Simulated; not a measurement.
# Cd2SbPSe6: complex band structure

Aim: relax a made-up compound, Cd2SbPSe6, and see how good a tunnel barrier it would be. It is built by putting Sb for part of the P in the CdPSe3 structure of space group R-3, with the volume rescaled by atomic radii. The parent structure comes from the Materials Project.

Calculated with an electronic-structure code; PBE DFT, plane waves, PAW files, in the first sound run; inputs show where later runs differ.

The structure was built from a prototype and need not be the compound's stable phase.

## 1. The structure

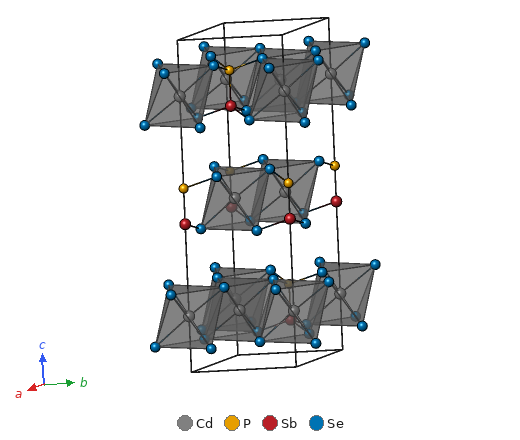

Start, viewed slightly off an axis; cadmium grey, phosphorus orange, antimony red, selenium blue. This picture shows the conventional cell, with its axes. Some periodic images of atoms are drawn too.

## 2. Relaxing the new crystal

The substituted atoms don't fit the parent's cell, so cell and atoms relax together. A small smearing keeps the run stable in case the gap closes on the way.

input.yaml

```yaml
crystal:
  lattice:
    - [3.3323289471, 1.9239210146, 7.1246413331]
    - [-3.3323289471, 1.9239210146, 7.1246413331]
    - [0.0, -3.8478420293, 7.1246413331]
  atoms:
    - { symbol: Cd, position: [0.16890866, 0.16890866, 0.16890866] }
    - { symbol: Cd, position: [0.83109134, 0.83109134, 0.83109134] }
    - { symbol: P, position: [0.44625017, 0.44625017, 0.44625017] }
    - { symbol: Sb, position: [0.55374983, 0.55374983, 0.55374983] }
    - { symbol: Se, position: [0.09940629, 0.40982453, 0.73792374] }
    - { symbol: Se, position: [0.40982453, 0.73792374, 0.09940629] }
    - { symbol: Se, position: [0.73792374, 0.09940629, 0.40982453] }
    - { symbol: Se, position: [0.90059371, 0.59017547, 0.26207626] }
    - { symbol: Se, position: [0.59017547, 0.26207626, 0.90059371] }
    - { symbol: Se, position: [0.26207626, 0.90059371, 0.59017547] }
kpoints:
  mp_grid: { grid: [4, 4, 4] }
scf:
  occupations: { method: gaussian, width: 0.03 }
hamiltonian:
  xc: pbe
output:
  forces: true
  stress: true
relax:
  f_tol: 0.02
  max_steps: 60
  cell: {}
```

Run with:

```bash
$ dft run input.yaml --threads 2 --pin off --max-ram 4096MiB --backend cpu --events-out ev --progress --plain --runs-dir out
```

Numbers of over 12 decimals in the logs are rounded to 6 here.

What it wrote:

```text
Engine: dft, x86_64-unknown-linux-gnu
Pseudopotentials: kind: paw
Pseudopotential: Cd, paw, valence charge 20, recommended cutoff 420 eV (normal), Cd.paw
Pseudopotential: P, paw, valence charge 5, recommended cutoff 420 eV (normal), P.paw
Pseudopotential: Sb, paw, valence charge 15, recommended cutoff 420 eV (normal), Sb.paw
Pseudopotential: Se, paw, valence charge 16, recommended cutoff 420 eV (normal), Se.paw
Functional definition: PBE
  parameter kappa = 0.804
  parameter beta = 0.066725
  exchange = pbe_x(kappa = kappa, mu = beta*pi^2/3)
  correlation = pbe_c(beta = beta)
Crystal: 10 atoms, lattice volume = 274.062 Å³
Basis set: ecut = 420 eV, 5375 PW (Γ), exchange–correlation on 120×120×120 points (8 copies of the dense FFT grid, shifted against one another)
Bands: 94, of which v1, the nominal top of the filled ones, is band 78 counted from 1 (77 counted from 0)
Symmetry: 3 space group operations
Space group: R3 (ITA 146), of the structure as read, at distance tolerance 6.5e-5 Å
k-points: 14 of 64 (time reversal used)
Non-local potential: Cd, projectors of the file, l = 0: 3, l = 1: 2, l = 2: 2, l = 3: 1
Non-local potential: P, projectors of the file, l = 0: 2, l = 1: 2, l = 2: 2
Non-local potential: Sb, projectors of the file, l = 0: 2, l = 1: 2, l = 2: 2, l = 3: 2
Non-local potential: Se, projectors of the file, l = 0: 2, l = 1: 2, l = 2: 3, l = 3: 1
PAW form: soft (Blöchl's): semilocal exchange-correlation on the pseudo side does not see the compensation charge
PAW one-centre angular grid: Cd, 590 points (default); XC on 64 Gauss nodes
PAW one-centre angular grid: P, 110 points (default); XC on 64 Gauss nodes
PAW one-centre angular grid: Sb, 590 points (default); XC on 64 Gauss nodes
PAW one-centre angular grid: Se, 590 points (default); XC on 64 Gauss nodes
Initial density: superposition of atomic densities (neutral atoms: chi_scale 0, normalization atom), corrected by the library's trained network
Initial wavefunctions: pseudopotential atomic-orbital guess
Functional: x = pbe(κ = 0.804, μ = 0.219515), c = pbe(β = 0.066725)
SCF iter   1: F=—  HF=-56563.797940 eV  |F-HF|=—  |Δ(HF+E_count)|=         —  Δρ=1.31e-3  dr2=1.16e-2  ethr=1.77e-3  ⟨swp⟩=7.1  Hψ=5283  notcnv=0  defer=40
preconditioner: auto → Resta (q_TF=auto, 2.484 Å⁻¹)  ε∞=3.9  [insulator: Δε(μ)=1.298 eV  Ē_g=10.961 eV  σ=0.030 eV  W_gap=1.00  n_scr=70 (ndim 8)  ℏωp=18.8 eV  f_vac=0.155  D(μ)=0.00/eV (n_scr^D=0)  ε∞_Penn≈3.9]
SCF iter   2: F=—  HF=-56563.794735 eV  |F-HF|=—  |Δ(HF+E_count)|=   3.20e-3  Δρ=6.22e-4  dr2=1.57e-3  ethr=7.43e-6  ⟨swp⟩=3.0  Hψ=2280  notcnv=0  defer=122
SCF iter   3: F=—  HF=-56563.795039 eV  |F-HF|=—  |Δ(HF+E_count)|=   3.04e-4  Δρ=2.98e-4  dr2=3.00e-4  ethr=1.00e-6  ⟨swp⟩=2.0  Hψ=1467  notcnv=0  defer=122
SCF iter   4: F=—  HF=-56563.795204 eV  |F-HF|=—  |Δ(HF+E_count)|=   1.65e-4  Δρ=8.36e-5  dr2=2.22e-5  ethr=1.92e-7  ⟨swp⟩=2.0  Hψ=1671  notcnv=0  defer=122
SCF iter   5: F=—  HF=-56563.795200 eV  |F-HF|=—  |Δ(HF+E_count)|=   3.65e-6  Δρ=2.27e-5  dr2=2.32e-6  ethr=1.42e-8  ⟨swp⟩=3.2  Hψ=2528  notcnv=0  defer=122
SCF iter   6: F=—  HF=-56563.795202 eV  |F-HF|=—  |Δ(HF+E_count)|=   1.67e-6  Δρ=9.79e-6  dr2=3.96e-7  ethr=1.49e-9  ⟨swp⟩=2.1  Hψ=2171  notcnv=0  defer=122
SCF iter   7: F=-56563.795202 eV  HF=-56563.795202 eV  |F-HF|=4.86e-8  |Δ(HF+E_count)|=   3.94e-7  Δρ=3.27e-6  dr2=4.36e-8  ethr=6.41e-11  ⟨swp⟩=5.0  Hψ=4769  notcnv=0
SCF 1 converged in 7 iterations: F = -56563.795202 eV  dr2 = 4.36e-8
  greatest PAW one-centre occupation: 1.000 electrons in one spin orbital (limit 2), on the Cd atom at site 1 (counted from 0), in its partial waves of l = 0
relax step   1: F+E_penalty+E_count = -56563.79520230 eV  Δ(F+E_penalty+E_count) = +0.000e0 eV  max|allowed force component| = 5.410e0 eV/Å  Δτ_max = 0.0000 Å  P = +8.922 GPa  Ω = 274.062 Å³  (7 SCF iters, dr2 threshold 1.00e-7 eV, accepted)
Crystal: 10 atoms, lattice volume = 284.014 Å³
Basis set: ecut = 420 eV, 5581 PW (Γ), exchange–correlation on 120×120×120 points (8 copies of the dense FFT grid, shifted against one another)
Initial density: handed on by an earlier stage of this run
Initial wavefunctions: those handed on with the density
iter 1 solved again at ethr=5.80e-5 eV; its pass at ethr=3.10e-3 eV (dr2=9.05e-2 eV) is discarded
SCF iter   1: F=—  HF=-56565.978946 eV  |F-HF|=—  |Δ(HF+E_count)|=         —  Δρ=7.28e-3  dr2=8.86e-2  ethr=5.80e-5  ⟨swp⟩=2.6  Hψ=6425  notcnv=0
preconditioner: auto → Resta (q_TF=auto, 2.469 Å⁻¹)  ε∞=4.0  [insulator: Δε(μ)=0.981 eV  Ē_g=10.557 eV  σ=0.030 eV  W_gap=1.00  n_scr=70 (ndim 8)  ℏωp=18.4 eV  f_vac=0.148  D(μ)=0.00/eV (n_scr^D=0)  ε∞_Penn≈4.0]
SCF iter   2: F=—  HF=-56565.973294 eV  |F-HF|=—  |Δ(HF+E_count)|=   5.65e-3  Δρ=3.79e-3  dr2=2.46e-2  ethr=5.68e-5  ⟨swp⟩=2.4  Hψ=2317  notcnv=0
SCF iter   3: F=—  HF=-56565.976461 eV  |F-HF|=—  |Δ(HF+E_count)|=   3.17e-3  Δρ=7.27e-4  dr2=1.70e-3  ethr=1.57e-5  ⟨swp⟩=2.1  Hψ=2311  notcnv=0
SCF iter   4: F=—  HF=-56565.976346 eV  |F-HF|=—  |Δ(HF+E_count)|=   1.15e-4  Δρ=2.61e-4  dr2=2.07e-4  ethr=1.09e-6  ⟨swp⟩=2.0  Hψ=2310  notcnv=0
SCF iter   5: F=—  HF=-56565.976392 eV  |F-HF|=—  |Δ(HF+E_count)|=   4.59e-5  Δρ=8.37e-5  dr2=2.83e-5  ethr=1.33e-7  ⟨swp⟩=2.0  Hψ=2296  notcnv=0
SCF iter   6: F=—  HF=-56565.976413 eV  |F-HF|=—  |Δ(HF+E_count)|=   2.09e-5  Δρ=3.27e-5  dr2=4.65e-6  ethr=1.81e-8  ⟨swp⟩=2.0  Hψ=2296  notcnv=0
SCF iter   7: F=-56565.976417 eV  HF=-56565.976417 eV  |F-HF|=5.37e-7  |Δ(HF+E_count)|=   4.24e-6  Δρ=1.05e-5  dr2=6.55e-7  ethr=6.41e-10  ⟨swp⟩=5.0  Hψ=4883  notcnv=0
SCF 2 converged in 7 iterations: F = -56565.976417 eV  dr2 = 6.55e-7
  greatest PAW one-centre occupation: 1.000 electrons in one spin orbital (limit 2), on the Cd atom at site 0 (counted from 0), in its partial waves of l = 0
relax step   2: F+E_penalty+E_count = -56565.97641738 eV  Δ(F+E_penalty+E_count) = -2.181e0 eV  max|allowed force component| = 8.417e-1 eV/Å  Δτ_max = 0.1949 Å  P = +1.162 GPa  Ω = 284.014 Å³  energy of the carried Pulay correction = -1.702e-3 eV  (7 SCF iters, dr2 threshold 1.00e-6 eV, accepted)
Crystal: 10 atoms, lattice volume = 291.380 Å³
Basis set: ecut = 420 eV, 5689 PW (Γ), exchange–correlation on 120×120×120 points (8 copies of the dense FFT grid, shifted against one another)
iter 1 solved again at ethr=1.04e-4 eV; its pass at ethr=3.10e-3 eV (dr2=1.63e-1 eV) is discarded
SCF iter   1: F=—  HF=-56566.140046 eV  |F-HF|=—  |Δ(HF+E_count)|=         —  Δρ=6.79e-3  dr2=1.63e-1  ethr=1.04e-4  ⟨swp⟩=3.4  Hψ=6159  notcnv=0
preconditioner: auto → Resta (q_TF=auto, 2.458 Å⁻¹)  ε∞=4.0  [insulator: Δε(μ)=0.887 eV  Ē_g=10.517 eV  σ=0.030 eV  W_gap=1.00  n_scr=70 (ndim 8)  ℏωp=18.2 eV  f_vac=0.173  D(μ)=0.00/eV (n_scr^D=0)  ε∞_Penn≈4.0]
SCF iter   2: F=—  HF=-56566.097673 eV  |F-HF|=—  |Δ(HF+E_count)|=   4.24e-2  Δρ=3.11e-3  dr2=2.78e-2  ethr=1.04e-4  ⟨swp⟩=3.2  Hψ=1947  notcnv=0
SCF iter   3: F=—  HF=-56566.090777 eV  |F-HF|=—  |Δ(HF+E_count)|=   6.90e-3  Δρ=7.77e-4  dr2=2.52e-3  ethr=1.78e-5  ⟨swp⟩=2.7  Hψ=2471  notcnv=0
SCF iter   4: F=—  HF=-56566.090746 eV  |F-HF|=—  |Δ(HF+E_count)|=   3.11e-5  Δρ=3.01e-4  dr2=4.45e-4  ethr=1.61e-6  ⟨swp⟩=2.0  Hψ=2449  notcnv=0
SCF iter   5: F=—  HF=-56566.090660 eV  |F-HF|=—  |Δ(HF+E_count)|=   8.57e-5  Δρ=1.11e-4  dr2=5.94e-5  ethr=2.85e-7  ⟨swp⟩=2.0  Hψ=2296  notcnv=0
SCF iter   6: F=—  HF=-56566.090698 eV  |F-HF|=—  |Δ(HF+E_count)|=   3.74e-5  Δρ=4.45e-5  dr2=7.82e-6  ethr=3.81e-8  ⟨swp⟩=2.0  Hψ=1721  notcnv=0
SCF iter   7: F=-56566.090705 eV  HF=-56566.090705 eV  |F-HF|=4.58e-7  |Δ(HF+E_count)|=   6.84e-6  Δρ=1.73e-5  dr2=9.52e-7  ethr=6.41e-10  ⟨swp⟩=3.6  Hψ=5953  notcnv=0
SCF 3 converged in 7 iterations: F = -56566.090705 eV  dr2 = 9.52e-7
relax step   3: F+E_penalty+E_count = -56566.09070498 eV  Δ(F+E_penalty+E_count) = -1.143e-1 eV  max|allowed force component| = 3.339e-1 eV/Å  Δτ_max = 0.1165 Å  P = +0.676 GPa  Ω = 291.380 Å³  energy of the carried Pulay correction = -2.923e-3 eV  (7 SCF iters, dr2 threshold 1.00e-6 eV, accepted)
[...]
relax step   4: F+E_penalty+E_count = -56566.12164568 eV  Δ(F+E_penalty+E_count) = -3.094e-2 eV  max|allowed force component| = 1.113e-1 eV/Å  Δτ_max = 0.0286 Å  P = +0.197 GPa  Ω = 291.907 Å³  energy of the carried Pulay correction = -3.009e-3 eV  (6 SCF iters, dr2 threshold 1.00e-6 eV, accepted)
[...]
relax step   5: F+E_penalty+E_count = -56566.11294033 eV  Δ(F+E_penalty+E_count) = +8.705e-3 eV  max|allowed force component| = 4.652e-1 eV/Å  Δτ_max = 0.0494 Å  P = +0.308 GPa  Ω = 296.709 Å³  energy of the carried Pulay correction = -3.787e-3 eV  (7 SCF iters, dr2 threshold 7.74e-7 eV, rejected (line search))
[...]
relax step   6: F+E_penalty+E_count = -56566.12647622 eV  Δ(F+E_penalty+E_count) = -4.831e-3 eV  max|allowed force component| = 3.557e-2 eV/Å  Δτ_max = 0.0174 Å  P = +0.028 GPa  Ω = 294.814 Å³  energy of the carried Pulay correction = -3.481e-3 eV  (11 SCF iters, accepted)
[...]
relax step   7: F+E_penalty+E_count = -56566.12980187 eV  Δ(F+E_penalty+E_count) = -3.326e-3 eV  max|allowed force component| = 1.743e-2 eV/Å  Δτ_max = 0.0393 Å  P = -0.009 GPa  Ω = 301.300 Å³  energy of the carried Pulay correction = -4.518e-3 eV  (8 SCF iters, dr2 threshold 7.91e-8 eV, accepted)
[...]
relax step   8: F+E_penalty+E_count = -56566.12985954 eV  Δ(F+E_penalty+E_count) = -5.767e-5 eV  max|allowed force component| = 6.414e-3 eV/Å  Δτ_max = 0.0153 Å  P = +0.008 GPa  Ω = 303.682 Å³  energy of the carried Pulay correction = -4.893e-3 eV  (10 SCF iters, accepted)
Initial wavefunctions: pseudopotential atomic-orbital guess (no wavefunctions were taken with the density)
iter 1 solved again at ethr=2.49e-7 eV; its pass at ethr=3.10e-3 eV (dr2=3.88e-4 eV) is discarded
SCF iter   1: F=—  HF=-56566.073180 eV  |F-HF|=—  |Δ(HF+E_count)|=         —  Δρ=9.04e-4  dr2=6.60e-5  ethr=2.49e-7  ⟨swp⟩=4.1  Hψ=8834  notcnv=0
preconditioner: auto → Resta (q_TF=auto, 2.442 Å⁻¹)  ε∞=3.9  [insulator: Δε(μ)=0.892 eV  Ē_g=10.463 eV  σ=0.030 eV  W_gap=1.00  n_scr=76 (ndim 8)  ℏωp=17.8 eV  f_vac=0.198  D(μ)=0.00/eV (n_scr^D=0)  ε∞_Penn≈3.9]
SCF iter   2: F=—  HF=-56566.114386 eV  |F-HF|=—  |Δ(HF+E_count)|=   4.12e-2  Δρ=4.56e-4  dr2=1.64e-5  ethr=4.23e-8  ⟨swp⟩=3.0  Hψ=2223  notcnv=0
SCF iter   3: F=—  HF=-56566.133971 eV  |F-HF|=—  |Δ(HF+E_count)|=   1.96e-2  Δρ=5.19e-5  dr2=1.84e-6  ethr=1.05e-8  ⟨swp⟩=3.0  Hψ=2114  notcnv=0
SCF iter   4: F=—  HF=-56566.134202 eV  |F-HF|=—  |Δ(HF+E_count)|=   2.30e-4  Δρ=1.10e-5  dr2=2.45e-7  ethr=1.18e-9  ⟨swp⟩=2.9  Hψ=1823  notcnv=0
SCF iter   5: F=—  HF=-56566.134210 eV  |F-HF|=—  |Δ(HF+E_count)|=   8.88e-6  Δρ=2.97e-6  dr2=4.55e-8  ethr=1.57e-10  ⟨swp⟩=3.7  Hψ=2749  notcnv=0
SCF iter   6: F=—  HF=-56566.134211 eV  |F-HF|=—  |Δ(HF+E_count)|=   6.58e-8  Δρ=7.96e-7  dr2=5.88e-9  ethr=2.92e-11  ⟨swp⟩=2.0  Hψ=2380  notcnv=0
SCF iter   7: F=—  HF=-56566.134211 eV  |F-HF|=—  |Δ(HF+E_count)|=   3.02e-9  Δρ=3.13e-7  dr2=6.91e-10  ethr=3.77e-12  ⟨swp⟩=2.8  Hψ=2270  notcnv=0
SCF iter   8: F=—  HF=-56566.134211 eV  |F-HF|=—  |Δ(HF+E_count)|=   1.12e-9  Δρ=1.41e-7  dr2=1.20e-10  ethr=1.00e-12  ⟨swp⟩=2.0  Hψ=1848  notcnv=0
SCF iter   9: F=-56566.134211 eV  HF=-56566.134211 eV  |F-HF|=1.02e-10  |Δ(HF+E_count)|=  1.24e-10  Δρ=6.34e-8  dr2=2.84e-11  ethr=1.00e-12  ⟨swp⟩=5.0  Hψ=4446  notcnv=0
SCF 9 converged in 9 iterations: F = -56566.134211 eV  dr2 = 2.84e-11
relax step   9: F+E_penalty+E_count = -56566.13421055 eV  Δ(F+E_penalty+E_count) = -4.351e-3 eV  max|allowed force component| = 6.296e-3 eV/Å  Δτ_max = 0.0000 Å  P = +0.009 GPa  Ω = 303.682 Å³  stress off target by 3.35e-2 GPa  SCF on the basis re-selected at this cell (its energy is not comparable with the rows above)  (9 SCF iters)
basis re-selected at this cell: Δ(F+E_penalty+E_count) = -4.351e-3 eV, ΔP = +0.000 GPa vs the last step (what re-selecting the basis moved, of the pressure what is left beyond the Pulay correction that the steps carried, after the strain that the cell walked since its last selection, with what the two solves' SCF thresholds leave and, on support functions, any second-order correction that the steps lacked; it is no m [...]
SCF converged after 9 iterations
Free energy (F): -56566.134211 eV
Harris-Foulkes:  -56566.134211 eV  (|F-HF|=1.02e-10)
Internal energy: -56566.134211 eV  (E = F + TS)
E sigma→0 (E₀):  -56566.134211 eV
Fermi energy:    6.147404 eV
--- Per-component energies (eV) ---
  E_band       = -3793.513820
  E_kinetic    = 1992.585224
  E_local      = -28830.709006  (includes V_loc(G=0)·N_el)
  E_nonlocal   = -3106.782934
  E_hartree    = 13806.206480
  E_xc         = -1174.862860
  E_vxc        = -1183.983500  (∫ρ·V_xc dr)
  E_paw        = -24783.679438  (= ΣΔE_a)
  E_vpaw       = -277.033336  (= ΣTr[D̂ρ^β])
  E_aug_tail   = -0.003507  (compensation charges beyond the density's cutoff)
  E_ewald      = -14468.888169
  E_smearing   = -0.000000  (= −TS)
  E_closure    = -0.000000  (closes the sum)
  Σ components = -56566.134211   (vs F -56566.134211, Δ=0.00e0)
--- Forces (eV/Å), atoms counted from 1 ---
  atom   1  Cd     0.00000000     0.00000000    -0.00259530
  atom   2  Cd    -0.00000000    -0.00000000     0.00105603
  atom   3  P      0.00000000     0.00000000    -0.00400536
  atom   4  Sb     0.00000000    -0.00000000     0.00629573
  atom   5  Se    -0.00010963     0.00048076    -0.00116912
  atom   6  Se     0.00047117    -0.00014544    -0.00116912
  atom   7  Se    -0.00036154    -0.00033532    -0.00116912
  atom   8  Se    -0.00086907    -0.00181221     0.00091888
  atom   9  Se    -0.00113488     0.00165874     0.00091888
  atom  10  Se     0.00200395     0.00015347     0.00091888
  max |Σ_I F_I| component: 3.83e-7 eV/Å
--- Stress (GPa, compression-positive) ---
       -0.003904       0.000000      -0.000000
       -0.000000      -0.003904      -0.000000
       -0.000000      -0.000000       0.033520
  P = ⅓ Tr σ = 0.0086 GPa (0.086 kbar)
--- Relaxed structure (8 steps of the walk, 7 accepted, 1 SCFs on fresh bases) ---
  F+E_penalty+E_count = -56566.13421055 eV   max|allowed force component| = 6.296e-3 eV/Å   (the final SCF, on the basis selected at the relaxed cell)
  cell:  # Å, volume = 303.6819 Å³
    - [3.371591, 1.946589, 7.711849]
    - [-3.371591, 1.946589, 7.711849]
    - [1.6924236242974926e-18, -3.893178, 7.711849]
  atoms:
    - { symbol: Cd, position: [0.166474, 0.166474, 0.166474] }
    - { symbol: Cd, position: [0.829843, 0.829843, 0.829843] }
    - { symbol: P, position: [0.445669, 0.445669, 0.445669] }
    - { symbol: Sb, position: [0.556175, 0.556175, 0.556175] }
    - { symbol: Se, position: [0.104180, 0.416714, 0.740752] }
    - { symbol: Se, position: [0.416714, 0.740752, 0.104180] }
    - { symbol: Se, position: [0.740752, 0.104180, 0.416714] }
    - { symbol: Se, position: [0.939731, 0.584673, 0.215787] }
    - { symbol: Se, position: [0.584673, 0.215787, 0.939731] }
    - { symbol: Se, position: [0.215787, 0.939731, 0.584673] }
```

Wall time 98 s (2 threads of Intel Xeon Platinum 8375C at 2.90GHz (Ice Lake), shared host); peak memory 0.92 GiB; 3.2 min of CPU time.

Relaxation path:

| step | energy less that of the first step (eV) | largest force component (eV/Å) | pressure (GPa) | volume (Å³) |
| --- | --- | --- | --- | --- |
| 1 | 0.0000 | 5.4103 | 8.92 | 274.06 |
| 2 | -2.1812 | 0.8417 | 1.16 | 284.01 |
| 3 | -2.2955 | 0.3339 | 0.68 | 291.38 |
| 4 | -2.3264 | 0.1113 | 0.20 | 291.91 |
| 5 | -2.3177 | 0.4652 | 0.31 | 296.71 |
| 6 | -2.3313 | 0.0356 | 0.03 | 294.81 |
| 7 | -2.3346 | 0.0174 | -0.01 | 301.30 |
| 8 | -2.3347 | 0.0064 | 0.01 | 303.68 |
| 9* | -2.3390 | 0.0063 | 0.01 | 303.68 |

Relaxation steps marked * repeat the geometry before them on a plane-wave basis chosen anew for their cell, so energy and pressure can jump there. Relaxation step 5 was tried and not accepted.

Forces are held to the 3 operations that the run works with; a distortion that breaks them can't arise in this run.

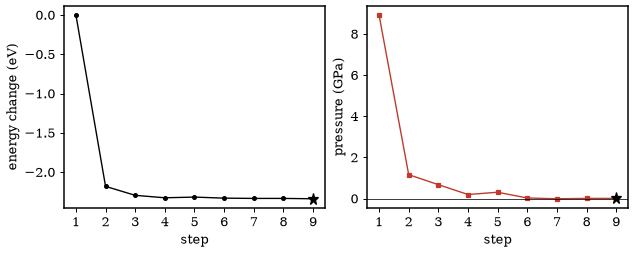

Energy and pressure along the relaxation. Stars mark steps on a basis chosen anew.

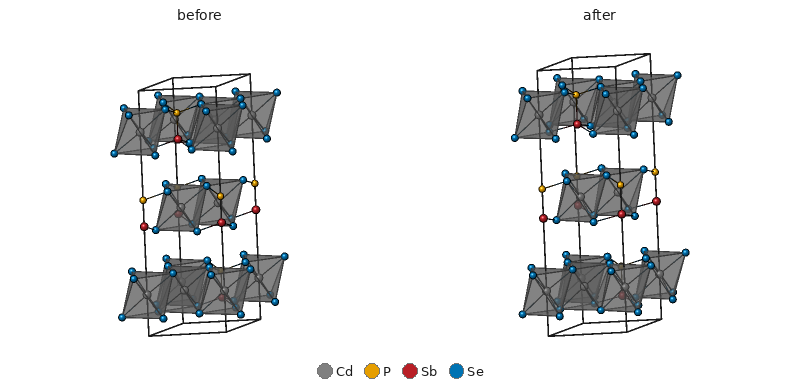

The structure before and after the relaxation, drawn at the same scale.

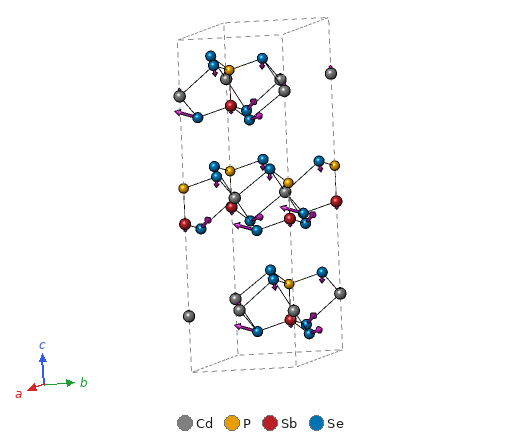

Displacements in the relaxation, exaggerated, measured against the changing cell; the longest in the cell stands for 0.30 Å. Bonds to atoms that aren't drawn are left out. Some periodic images of atoms are drawn too.

| conventional cell, symmetrised | before | after | change |
| --- | --- | --- | --- |
| a (Å) | 6.665 | 6.743 | +1.2 % |
| b (Å) | 6.665 | 6.743 | +1.2 % |
| c (Å) | 21.374 | 23.136 | +8.2 % |
| volume (Å³/atom) | 27.41 | 30.37 | +10.8 % |

The atoms that moved most (Å, as changes of fractional coordinates times the final cell):

| atom | dx | dy | dz | length |
| --- | --- | --- | --- | --- |
| Se8 | 0.151 | 0.246 | -0.098 | 0.304 |
| Se9 | 0.138 | -0.253 | -0.098 | 0.304 |
| Se10 | -0.288 | 0.008 | -0.098 | 0.304 |
| Se5 | -0.007 | 0.012 | 0.112 | 0.113 |
| Se7 | -0.007 | -0.012 | 0.112 | 0.113 |
| Se6 | 0.014 | 0.000 | 0.112 | 0.113 |
| Cd1 | 0.000 | 0.000 | -0.056 | 0.056 |
| Sb4 | 0.000 | 0.000 | 0.056 | 0.056 |

This step gave:

* free energy: -56566.1342 eV
* Fermi energy: 6.147 eV
* pressure: 0.008571 GPa

The largest force component on a free atom ends at 0.0063 eV/Å.

[end of part 1 of 3]

[Logs are printed without paths, hosts, clocks, repeated set-up lines and the standing remarks that a program may print on its own settings, such as how far it seeks lower states.]

[Hosts, paths, dates, database ids (printed as entryN), source tags and the programs' standing remarks are cut or masked in the printed files.]
